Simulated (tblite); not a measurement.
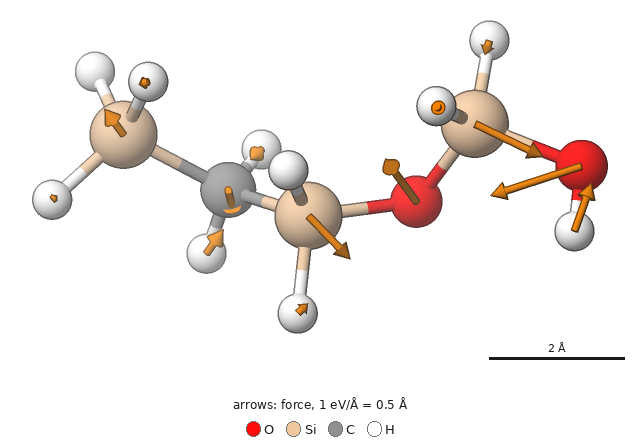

Starting geometry of CH10O2Si3 with the computed forces as orange arrows. Style: ball-and-stick. Shown at a tilt.

Theory: GFN2-xTB geometry optimisation, gas phase (tblite 0.8.0). 

Is this structure relaxed? If not, where do the atoms go?

Answer. It isn't relaxed: the largest force vector, on an O atom, is 2.89 eV/Å. The final displacements have little in common with the starting forces (cosine between the two patterns 0.15). The largest move after the best rigid fit is that of an H atom, 1.80 Å. Largest moves by element: H 1.80 Å, O 0.91 Å, Si 0.84 Å, C 0.28 Å. Among the contacts that change: Si–Si 2.849 → 3.169 Å, O–Si 1.740 → 1.619 Å, O–Si 1.706 → 1.619 Å, C–Si 1.849 → 1.895 Å. Bond angles that change, for instance: Si–O–Si 114.1° → 155.7°, Si–O–H 106.7° → 121.7°, O–Si–H 104.7° → 111.8°. Among other motions, groups turn about O–Si by about 85°, C–Si by about 70°, O–Si by about 60°. Over 196 geometry steps the energy falls by 0.995 eV.

Timing: the GFN2-xTB geometry optimisation behind this (16 atoms in its input) took 2.5 s of wall time on one thread of Arm Neoverse N1, with a peak memory of 0.18 GiB. The host was shared, so the time is rough.
